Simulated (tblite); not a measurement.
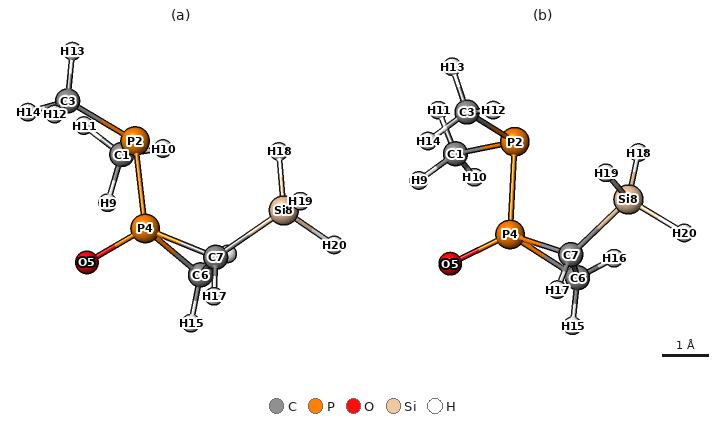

The structure of C$_{4}$H$_{12}$OP$_{2}$Si before (left) and after (right) a relaxation, at one scale.

A ball-and-stick model, seen from a free direction.

These are results of tblite 0.8.0, GFN2-xTB geometry optimisation, gas phase, not measurements. 

Question: Describe what moved and what it gained.

Answer: The atom that moves furthest after the best rigid fit is H12 (1.71 Å). Largest moves by element: H 1.71 Å, C 0.88 Å, O 0.86 Å, P 0.74 Å, Si 0.56 Å. Near-neighbour distances that change, for instance: P2–P4 2.141 → 2.197 Å, C7–Si8 1.841 → 1.879 Å, P4–C7 1.779 → 1.814 Å, C6–C7 1.524 → 1.556 Å. Bond angles that change, for instance: C3–P2–P4 112.5° → 93.0°, C1–P2–P4 105.5° → 93.7°, O5–P4–C6 111.1° → 121.4°. Among other motions, torsion angles change about P2–C3 by about 30°. Over 187 geometry steps the energy falls by 1.089 eV. Cost: 1.6 s on 1 thread of Arm Neoverse V2 (shared host).
